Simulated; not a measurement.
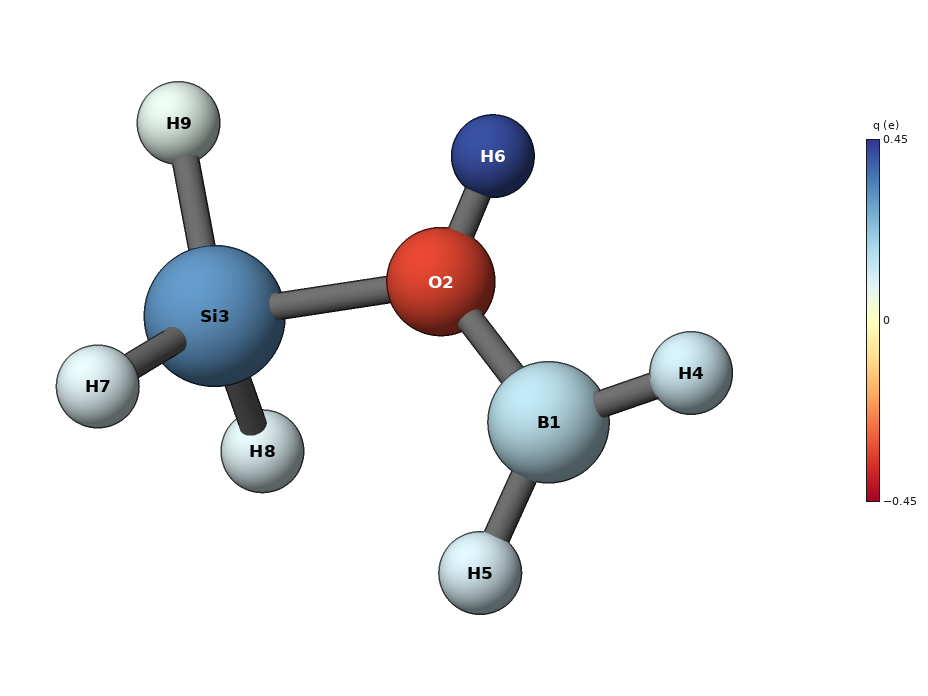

Atoms are coloured by their Mulliken charges. Charge +1, singlet. The computed structure is the end point of a PBE0-D4/def2-TZVP optimisation. No frequency run is at hand to confirm it as a minimum. Method: RKS PBE0-D4/def2-TZVP.

Give the Mulliken charges atom by atom.

```
atom  value (e)
  B1       0.15
  O2      −0.32
 Si3       0.30
  H4       0.12
  H5       0.10
  H6       0.41
  H7       0.09
  H8       0.09
  H9       0.07
```

Mulliken values depend strongly on the basis set and can even reverse the polarity of a bond.

The PBE0-D4/def2-TZVP relaxation behind this (9 atoms in its input) took 51 s on 2 threads of Arm Neoverse V2. The host was shared, and the program was a development build.
